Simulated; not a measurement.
# Amorphous TiO₂ at different densities

Six cells of 84 atoms were melted with the pair potential of Pedone and co-workers (2006) and cooled at 50 K/ps, then relaxed with PBE at fixed density. Neighbours are counted within 2.7 Å of Ti in all cells; bars show the error that counting so few atoms brings.

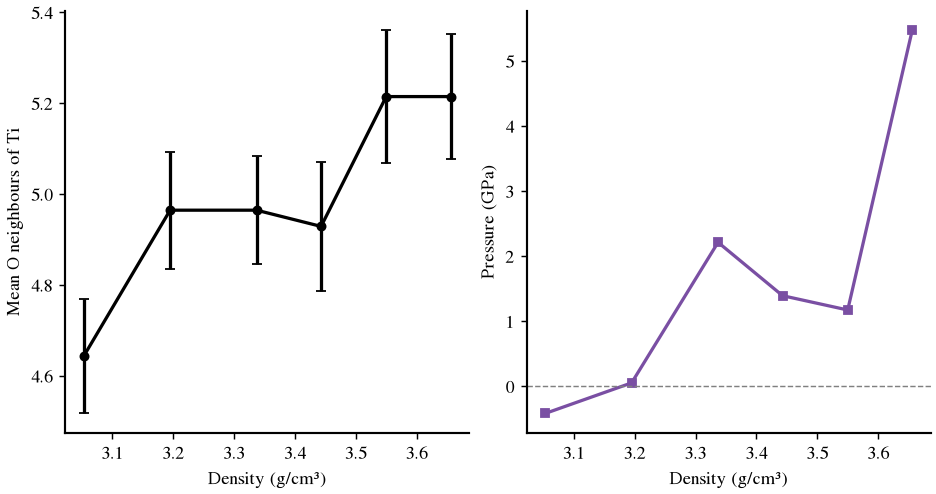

The mean number of O neighbours of a Ti atom rises from 4.64 at 3.053 g/cm³ to 5.21 at 3.656 g/cm³. The pressures scatter, since each density comes from a melt of its own.

Values given without a source come from calculations.

Measured cost of the runs behind these results (relaxation of atoms, PBE, TiO2, 84 atoms, k-mesh 1×1×1, cutoff 420 eV), on shared hosts:

| hardware | runs | wall time |
| --- | --- | --- |
| 4 threads of Intel Xeon at 2.50GHz (Skylake/Cascade Lake) | 1 | 9.8 min |
| 4 threads of Arm Neoverse V2 | 1 | 2.4 min |
| 4 threads of Arm Neoverse V1 | 3 | 2.9 to 3.3 min each |
| 4 threads of Intel Xeon at 2.80GHz (Skylake/Cascade Lake) | 1 | 1.7 min |
